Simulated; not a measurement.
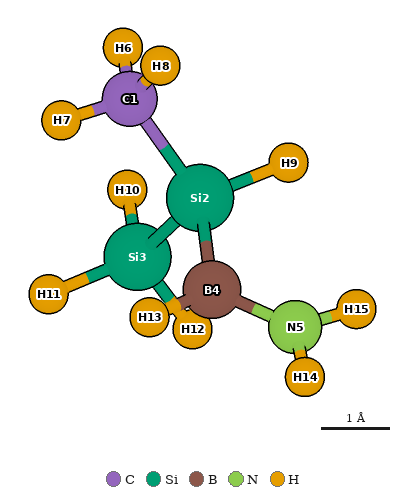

**Figure 1.** The input geometry (ball-and-stick view, seen at a tilt; atoms are numbered from 1 in the order of the input).

**Molecular dynamics of CH₁₀BNSi₂ (part 1 of 4)**

CH₁₀BNSi₂, computed with UKS PBE-D4/STO-3G.

It belongs to a series of runs on one base structure; here: dynamics from the start. Figures and captions count atoms from 1; the log counts them from 0 in places.

### Input
```yaml
crystal:
  periodic: [false, false, false]
  atoms:
    - { symbol: C, position_ang: [-1.913129, -0.036395, -0.864901] }
    - { symbol: Si, position_ang: [-0.060784, -0.075063, -0.476634] }
    - { symbol: Si, position_ang: [0.482121, -2.121282, 0.317322] }
    - { symbol: B, position_ang: [0.447332, 1.329766, 0.796408] }
    - { symbol: "N", position_ang: [1.550049, 2.144744, 0.569841] }
    - { symbol: H, position_ang: [-2.194525, -0.831695, -1.575788] }
    - { symbol: H, position_ang: [-2.516131, -0.175402, 0.048001] }
    - { symbol: H, position_ang: [-2.207158, 0.928148, -1.312066] }
    - { symbol: H, position_ang: [0.647788, 0.102974, -1.742689] }
    - { symbol: H, position_ang: [0.103586, -3.181936, -0.606343] }
    - { symbol: H, position_ang: [-0.173911, -2.40315, 1.58596] }
    - { symbol: H, position_ang: [1.916083, -2.242146, 0.54155] }
    - { symbol: H, position_ang: [-0.143598, 1.516486, 1.80017] }
    - { symbol: H, position_ang: [1.872691, 2.898359, 1.225856] }
    - { symbol: H, position_ang: [2.167687, 2.095794, -0.277289] }
magnetization:
  spin_polarized: true
basis:
  gaussian: { orbitals: STO-3G }
hamiltonian:
  xc: pbe
  dispersion: d4
md:
  timestep: 0.25
  n_steps: 150
  ensemble: nvt_langevin
  temperature: 2000.0
  initial_velocities: maxwell_boltzmann
  seed: 693057
  friction: 0.001
```

Launch command:
```bash
dft run input.yaml --threads 1 --pin off --max-ram 2048MiB --backend cpu --events-out ev --progress --plain --runs-dir out
```

### Log
```
Engine: dft, x86_64-unknown-linux-gnu
Functional definition: PBE
  parameter kappa = 0.804
  parameter beta = 0.06672455060314922
  exchange = pbe_x(kappa = kappa, mu = beta*pi^2/3)
  correlation = pbe_c(beta = beta)
591 factors; integrals over basis functions are off by at most 1.8e-5 eV
mean field evaluation 1: about -18884.7127 eV, gradient 1.5e1 eV
mean field evaluation 2: about -18884.3490 eV, gradient 1.7e1 eV
mean field evaluation 4: about -18886.2313 eV, gradient 9.7e-1 eV
mean field evaluation 8: about -18886.1106 eV, gradient 1.7e-2 eV
mean field -18886.11058868 eV, -694.0517626686 hartree, gradient 7.1e-5 eV, S^2 0.000000; 0 other end points of the search recorded, 0 dependent functions left out
the calculation of the forces begins
reference -18886.11061851 eV, -694.0517637646 hartree; 28, 28 occupied and 15, 15 virtual orbitals, 591 factors
md step     0: t =     0.00 fs  T =  1866.7 K  F+E_penalty+E_count = -18886.43940905 eV  E_kin = 3.619280 eV  (23 SCF iters)
these checks for a lower state are left out or cut short: starts, cluster_reference, orbital_swaps, neighbouring_geometries, increment
591 factors; integrals over basis functions are off by at most 1.8e-5 eV
mean field evaluation 16: about -18886.0925 eV, gradient 1.2e-1 eV
mean field -18886.09262539 eV, -694.0511025297 hartree, gradient 1.2e-5 eV, S^2 0.000000; 0 other end points of the search recorded, 0 dependent functions left out
the calculation of the forces begins
reference -18886.09265518 eV, -694.0511036245 hartree; 28, 28 occupied and 15, 15 virtual orbitals, 591 factors
md step     1: t =     0.25 fs  T =  1847.1 K  F+E_penalty+E_count = -18886.42178728 eV  E_kin = 3.581284 eV  (26 SCF iters, 3 dispersion substeps)
[... from here on the SCF iterations and repeated set-up lines of each step are left out, up to the last step ...]
md step     2: t =     0.50 fs  T =  1821.8 K  F+E_penalty+E_count = -18886.36891934 eV  E_kin = 3.532232 eV  (26 SCF iters, 3 dispersion substeps)
md step     3: t =     0.75 fs  T =  1776.3 K  F+E_penalty+E_count = -18886.28429324 eV  E_kin = 3.443974 eV  (26 SCF iters, 3 dispersion substeps)
md step     4: t =     1.00 fs  T =  1700.5 K  F+E_penalty+E_count = -18886.17518977 eV  E_kin = 3.297076 eV  (26 SCF iters, 3 dispersion substeps)
md step     5: t =     1.25 fs  T =  1650.4 K  F+E_penalty+E_count = -18886.05171726 eV  E_kin = 3.200011 eV  (27 SCF iters, 3 dispersion substeps)
md step     6: t =     1.50 fs  T =  1600.1 K  F+E_penalty+E_count = -18885.92644288 eV  E_kin = 3.102486 eV  (26 SCF iters, 3 dispersion substeps)
md step     7: t =     1.75 fs  T =  1541.8 K  F+E_penalty+E_count = -18885.81104666 eV  E_kin = 2.989346 eV  (26 SCF iters, 3 dispersion substeps)
md step     8: t =     2.00 fs  T =  1501.7 K  F+E_penalty+E_count = -18885.71488601 eV  E_kin = 2.911573 eV  (26 SCF iters, 3 dispersion substeps)
md step     9: t =     2.25 fs  T =  1459.7 K  F+E_penalty+E_count = -18885.64631907 eV  E_kin = 2.830303 eV  (26 SCF iters, 3 dispersion substeps)
md step    10: t =     2.50 fs  T =  1424.3 K  F+E_penalty+E_count = -18885.60619349 eV  E_kin = 2.761508 eV  (26 SCF iters, 3 dispersion substeps)
md step    11: t =     2.75 fs  T =  1419.5 K  F+E_penalty+E_count = -18885.58940963 eV  E_kin = 2.752263 eV  (26 SCF iters, 3 dispersion substeps)
md step    12: t =     3.00 fs  T =  1419.0 K  F+E_penalty+E_count = -18885.58610220 eV  E_kin = 2.751212 eV  (26 SCF iters, 3 dispersion substeps)
md step    13: t =     3.25 fs  T =  1427.3 K  F+E_penalty+E_count = -18885.58794846 eV  E_kin = 2.767416 eV  (26 SCF iters, 3 dispersion substeps)
md step    14: t =     3.50 fs  T =  1408.2 K  F+E_penalty+E_count = -18885.58960338 eV  E_kin = 2.730292 eV  (27 SCF iters, 3 dispersion substeps)
md step    15: t =     3.75 fs  T =  1417.5 K  F+E_penalty+E_count = -18885.58467996 eV  E_kin = 2.748393 eV  (26 SCF iters, 3 dispersion substeps)
md step    16: t =     4.00 fs  T =  1408.9 K  F+E_penalty+E_count = -18885.56879888 eV  E_kin = 2.731720 eV  (26 SCF iters, 3 dispersion substeps)
md step    17: t =     4.25 fs  T =  1397.9 K  F+E_penalty+E_count = -18885.53912643 eV  E_kin = 2.710436 eV  (26 SCF iters, 3 dispersion substeps)
md step    18: t =     4.50 fs  T =  1369.6 K  F+E_penalty+E_count = -18885.49300900 eV  E_kin = 2.655500 eV  (26 SCF iters, 3 dispersion substeps)
md step    19: t =     4.75 fs  T =  1331.8 K  F+E_penalty+E_count = -18885.43016854 eV  E_kin = 2.582215 eV  (26 SCF iters, 3 dispersion substeps)
md step    20: t =     5.00 fs  T =  1291.2 K  F+E_penalty+E_count = -18885.35327179 eV  E_kin = 2.503586 eV  (26 SCF iters, 3 dispersion substeps)
md step    21: t =     5.25 fs  T =  1233.7 K  F+E_penalty+E_count = -18885.26559773 eV  E_kin = 2.392104 eV  (27 SCF iters, 3 dispersion substeps)
md step    22: t =     5.50 fs  T =  1187.2 K  F+E_penalty+E_count = -18885.17089683 eV  E_kin = 2.301916 eV  (26 SCF iters, 3 dispersion substeps)
md step    23: t =     5.75 fs  T =  1155.4 K  F+E_penalty+E_count = -18885.07271713 eV  E_kin = 2.240135 eV  (22 SCF iters, 3 dispersion substeps)
md step    24: t =     6.00 fs  T =  1110.9 K  F+E_penalty+E_count = -18884.97393110 eV  E_kin = 2.153937 eV  (22 SCF iters, 3 dispersion substeps)
md step    25: t =     6.25 fs  T =  1050.8 K  F+E_penalty+E_count = -18884.88077774 eV  E_kin = 2.037474 eV  (22 SCF iters, 3 dispersion substeps)
md step    26: t =     6.50 fs  T =  1016.5 K  F+E_penalty+E_count = -18884.79973331 eV  E_kin = 1.970859 eV  (22 SCF iters, 3 dispersion substeps)
md step    27: t =     6.75 fs  T =  1003.7 K  F+E_penalty+E_count = -18884.73520969 eV  E_kin = 1.946137 eV  (23 SCF iters, 3 dispersion substeps)
md step    28: t =     7.00 fs  T =   964.8 K  F+E_penalty+E_count = -18884.69128388 eV  E_kin = 1.870654 eV  (22 SCF iters, 3 dispersion substeps)
md step    29: t =     7.25 fs  T =   945.9 K  F+E_penalty+E_count = -18884.67121264 eV  E_kin = 1.834021 eV  (22 SCF iters, 3 dispersion substeps)
md step    30: t =     7.50 fs  T =   942.8 K  F+E_penalty+E_count = -18884.67582468 eV  E_kin = 1.827929 eV  (22 SCF iters, 3 dispersion substeps)
md step    31: t =     7.75 fs  T =   954.5 K  F+E_penalty+E_count = -18884.70243194 eV  E_kin = 1.850640 eV  (22 SCF iters, 3 dispersion substeps)
md step    32: t =     8.00 fs  T =   974.0 K  F+E_penalty+E_count = -18884.74780379 eV  E_kin = 1.888437 eV  (22 SCF iters, 3 dispersion substeps)
md step    33: t =     8.25 fs  T =   996.6 K  F+E_penalty+E_count = -18884.80692662 eV  E_kin = 1.932344 eV  (22 SCF iters, 3 dispersion substeps)
md step    34: t =     8.50 fs  T =  1043.0 K  F+E_penalty+E_count = -18884.87129067 eV  E_kin = 2.022192 eV  (22 SCF iters, 3 dispersion substeps)
md step    35: t =     8.75 fs  T =  1060.9 K  F+E_penalty+E_count = -18884.93294445 eV  E_kin = 2.056982 eV  (26 SCF iters, 3 dispersion substeps)
md step    36: t =     9.00 fs  T =  1083.3 K  F+E_penalty+E_count = -18884.98453338 eV  E_kin = 2.100370 eV  (26 SCF iters, 3 dispersion substeps)
md step    37: t =     9.25 fs  T =  1088.8 K  F+E_penalty+E_count = -18885.01985452 eV  E_kin = 2.110979 eV  (26 SCF iters, 3 dispersion substeps)
md step    38: t =     9.50 fs  T =  1087.8 K  F+E_penalty+E_count = -18885.03550346 eV  E_kin = 2.109128 eV  (26 SCF iters, 3 dispersion substeps)
md step    39: t =     9.75 fs  T =  1085.7 K  F+E_penalty+E_count = -18885.03051391 eV  E_kin = 2.105118 eV  (25 SCF iters, 3 dispersion substeps)
md step    40: t =    10.00 fs  T =  1073.9 K  F+E_penalty+E_count = -18885.00691513 eV  E_kin = 2.082196 eV  (26 SCF iters, 3 dispersion substeps)
md step    41: t =    10.25 fs  T =  1037.4 K  F+E_penalty+E_count = -18884.96930337 eV  E_kin = 2.011427 eV  (26 SCF iters, 3 dispersion substeps)
md step    42: t =    10.50 fs  T =  1002.9 K  F+E_penalty+E_count = -18884.92700055 eV  E_kin = 1.944550 eV  (22 SCF iters, 3 dispersion substeps)
md step    43: t =    10.75 fs  T =   985.9 K  F+E_penalty+E_count = -18884.88980102 eV  E_kin = 1.911647 eV  (22 SCF iters, 3 dispersion substeps)
md step    44: t =    11.00 fs  T =   973.8 K  F+E_penalty+E_count = -18884.86562687 eV  E_kin = 1.888095 eV  (22 SCF iters, 3 dispersion substeps)
md step    45: t =    11.25 fs  T =   973.8 K  F+E_penalty+E_count = -18884.86250896 eV  E_kin = 1.888151 eV  (21 SCF iters, 3 dispersion substeps)
md step    46: t =    11.50 fs  T =   976.3 K  F+E_penalty+E_count = -18884.88412330 eV  E_kin = 1.892988 eV  (21 SCF iters, 3 dispersion substeps)
md step    47: t =    11.75 fs  T =  1002.4 K  F+E_penalty+E_count = -18884.93105234 eV  E_kin = 1.943483 eV  (21 SCF iters, 3 dispersion substeps)
md step    48: t =    12.00 fs  T =  1020.4 K  F+E_penalty+E_count = -18884.99824075 eV  E_kin = 1.978383 eV  (26 SCF iters, 3 dispersion substeps)
md step    49: t =    12.25 fs  T =  1072.2 K  F+E_penalty+E_count = -18885.07635828 eV  E_kin = 2.078834 eV  (26 SCF iters, 3 dispersion substeps)
md step    50: t =    12.50 fs  T =  1130.4 K  F+E_penalty+E_count = -18885.15857861 eV  E_kin = 2.191725 eV  (26 SCF iters, 3 dispersion substeps)
md step    51: t =    12.75 fs  T =  1178.1 K  F+E_penalty+E_count = -18885.23836326 eV  E_kin = 2.284233 eV  (26 SCF iters, 3 dispersion substeps)
md step    52: t =    13.00 fs  T =  1217.0 K  F+E_penalty+E_count = -18885.30837131 eV  E_kin = 2.359621 eV  (26 SCF iters, 3 dispersion substeps)
md step    53: t =    13.25 fs  T =  1257.3 K  F+E_penalty+E_count = -18885.36404347 eV  E_kin = 2.437808 eV  (26 SCF iters, 3 dispersion substeps)
md step    54: t =    13.50 fs  T =  1260.5 K  F+E_penalty+E_count = -18885.40389298 eV  E_kin = 2.444064 eV  (26 SCF iters, 3 dispersion substeps)
md step    55: t =    13.75 fs  T =  1281.5 K  F+E_penalty+E_count = -18885.42817799 eV  E_kin = 2.484622 eV  (27 SCF iters, 3 dispersion substeps)
md step    56: t =    14.00 fs  T =  1289.0 K  F+E_penalty+E_count = -18885.43819059 eV  E_kin = 2.499314 eV  (26 SCF iters, 3 dispersion substeps)
md step    57: t =    14.25 fs  T =  1278.4 K  F+E_penalty+E_count = -18885.43654169 eV  E_kin = 2.478740 eV  (26 SCF iters, 3 dispersion substeps)
md step    58: t =    14.50 fs  T =  1267.0 K  F+E_penalty+E_count = -18885.42523445 eV  E_kin = 2.456550 eV  (27 SCF iters, 3 dispersion substeps)
md step    59: t =    14.75 fs  T =  1270.2 K  F+E_penalty+E_count = -18885.40549564 eV  E_kin = 2.462789 eV  (26 SCF iters, 3 dispersion substeps)
md step    60: t =    15.00 fs  T =  1269.5 K  F+E_penalty+E_count = -18885.37969007 eV  E_kin = 2.461390 eV  (25 SCF iters, 3 dispersion substeps)
md step    61: t =    15.25 fs  T =  1258.3 K  F+E_penalty+E_count = -18885.35067750 eV  E_kin = 2.439653 eV  (26 SCF iters, 3 dispersion substeps)
md step    62: t =    15.50 fs  T =  1250.2 K  F+E_penalty+E_count = -18885.32139883 eV  E_kin = 2.424096 eV  (27 SCF iters, 3 dispersion substeps)
md step    63: t =    15.75 fs  T =  1243.4 K  F+E_penalty+E_count = -18885.29492538 eV  E_kin = 2.410864 eV  (27 SCF iters, 3 dispersion substeps)
md step    64: t =    16.00 fs  T =  1251.5 K  F+E_penalty+E_count = -18885.27264039 eV  E_kin = 2.426606 eV  (27 SCF iters, 3 dispersion substeps)
md step    65: t =    16.25 fs  T =  1227.0 K  F+E_penalty+E_count = -18885.25654989 eV  E_kin = 2.378937 eV  (27 SCF iters, 3 dispersion substeps)
md step    66: t =    16.50 fs  T =  1229.7 K  F+E_penalty+E_count = -18885.24891983 eV  E_kin = 2.384315 eV  (26 SCF iters, 3 dispersion substeps)
md step    67: t =    16.75 fs  T =  1233.2 K  F+E_penalty+E_count = -18885.25275215 eV  E_kin = 2.391003 eV  (27 SCF iters, 3 dispersion substeps)
md step    68: t =    17.00 fs  T =  1248.4 K  F+E_penalty+E_count = -18885.26901818 eV  E_kin = 2.420592 eV  (26 SCF iters, 3 dispersion substeps)
md step    69: t =    17.25 fs  T =  1251.5 K  F+E_penalty+E_count = -18885.29660327 eV  E_kin = 2.426555 eV  (26 SCF iters, 3 dispersion substeps)
md step    70: t =    17.50 fs  T =  1279.7 K  F+E_penalty+E_count = -18885.33386722 eV  E_kin = 2.481290 eV  (27 SCF iters, 3 dispersion substeps)
md step    71: t =    17.75 fs  T =  1295.2 K  F+E_penalty+E_count = -18885.37722907 eV  E_kin = 2.511318 eV  (27 SCF iters, 3 dispersion substeps)
md step    72: t =    18.00 fs  T =  1316.8 K  F+E_penalty+E_count = -18885.42239886 eV  E_kin = 2.553189 eV  (27 SCF iters, 3 dispersion substeps)
md step    73: t =    18.25 fs  T =  1360.9 K  F+E_penalty+E_count = -18885.46360731 eV  E_kin = 2.638665 eV  (26 SCF iters, 3 dispersion substeps)
md step    74: t =    18.50 fs  T =  1365.3 K  F+E_penalty+E_count = -18885.49507538 eV  E_kin = 2.647158 eV  (26 SCF iters, 3 dispersion substeps)
md step    75: t =    18.75 fs  T =  1364.5 K  F+E_penalty+E_count = -18885.51016225 eV  E_kin = 2.645632 eV  (28 SCF iters, 3 dispersion substeps)
md step    76: t =    19.00 fs  T =  1366.9 K  F+E_penalty+E_count = -18885.50516118 eV  E_kin = 2.650331 eV  (28 SCF iters, 3 dispersion substeps)
md step    77: t =    19.25 fs  T =  1356.7 K  F+E_penalty+E_count = -18885.47901104 eV  E_kin = 2.630592 eV  (28 SCF iters, 3 dispersion substeps)
md step    78: t =    19.50 fs  T =  1338.7 K  F+E_penalty+E_count = -18885.43314817 eV  E_kin = 2.595686 eV  (27 SCF iters, 3 dispersion substeps)
md step    79: t =    19.75 fs  T =  1301.9 K  F+E_penalty+E_count = -18885.37173626 eV  E_kin = 2.524239 eV  (26 SCF iters, 3 dispersion substeps)
md step    80: t =    20.00 fs  T =  1287.1 K  F+E_penalty+E_count = -18885.30186494 eV  E_kin = 2.495533 eV  (27 SCF iters, 3 dispersion substeps)
md step    81: t =    20.25 fs  T =  1246.0 K  F+E_penalty+E_count = -18885.23167414 eV  E_kin = 2.415781 eV  (28 SCF iters, 3 dispersion substeps)
md step    82: t =    20.50 fs  T =  1218.7 K  F+E_penalty+E_count = -18885.16808443 eV  E_kin = 2.362858 eV  (28 SCF iters, 3 dispersion substeps)
md step    83: t =    20.75 fs  T =  1191.3 K  F+E_penalty+E_count = -18885.11900732 eV  E_kin = 2.309886 eV  (27 SCF iters, 3 dispersion substeps)
md step    84: t =    21.00 fs  T =  1175.5 K  F+E_penalty+E_count = -18885.08984404 eV  E_kin = 2.279134 eV  (28 SCF iters, 3 dispersion substeps)
md step    85: t =    21.25 fs  T =  1169.7 K  F+E_penalty+E_count = -18885.07875103 eV  E_kin = 2.268008 eV  (28 SCF iters, 3 dispersion substeps)
md step    86: t =    21.50 fs  T =  1162.7 K  F+E_penalty+E_count = -18885.08152286 eV  E_kin = 2.254393 eV  (27 SCF iters, 3 dispersion substeps)
md step    87: t =    21.75 fs  T =  1180.8 K  F+E_penalty+E_count = -18885.09522913 eV  E_kin = 2.289382 eV  (27 SCF iters, 3 dispersion substeps)
md step    88: t =    22.00 fs  T =  1201.3 K  F+E_penalty+E_count = -18885.11478600 eV  E_kin = 2.329117 eV  (27 SCF iters, 3 dispersion substeps)
md step    89: t =    22.25 fs  T =  1223.0 K  F+E_penalty+E_count = -18885.13461420 eV  E_kin = 2.371190 eV  (28 SCF iters, 3 dispersion substeps)
md step    90: t =    22.50 fs  T =  1237.4 K  F+E_penalty+E_count = -18885.14962752 eV  E_kin = 2.399181 eV  (27 SCF iters, 3 dispersion substeps)
md step    91: t =    22.75 fs  T =  1233.5 K  F+E_penalty+E_count = -18885.15646539 eV  E_kin = 2.391570 eV  (27 SCF iters, 3 dispersion substeps)
md step    92: t =    23.00 fs  T =  1216.1 K  F+E_penalty+E_count = -18885.15286695 eV  E_kin = 2.357933 eV  (27 SCF iters, 3 dispersion substeps)
md step    93: t =    23.25 fs  T =  1198.7 K  F+E_penalty+E_count = -18885.13957747 eV  E_kin = 2.324154 eV  (27 SCF iters, 3 dispersion substeps)
md step    94: t =    23.50 fs  T =  1189.9 K  F+E_penalty+E_count = -18885.11833673 eV  E_kin = 2.307071 eV  (28 SCF iters, 3 dispersion substeps)
md step    95: t =    23.75 fs  T =  1183.3 K  F+E_penalty+E_count = -18885.09071009 eV  E_kin = 2.294317 eV  (27 SCF iters, 3 dispersion substeps)
md step    96: t =    24.00 fs  T =  1177.6 K  F+E_penalty+E_count = -18885.05844091 eV  E_kin = 2.283179 eV  (27 SCF iters, 3 dispersion substeps)
```

Timing: the PBE-D4/STO-3G dynamics run behind this (15 atoms in its input) needed 6.2 min of wall time on one thread of Intel Xeon 6975P-C (Granite Rapids). The host was shared with other jobs. The program was a development build.
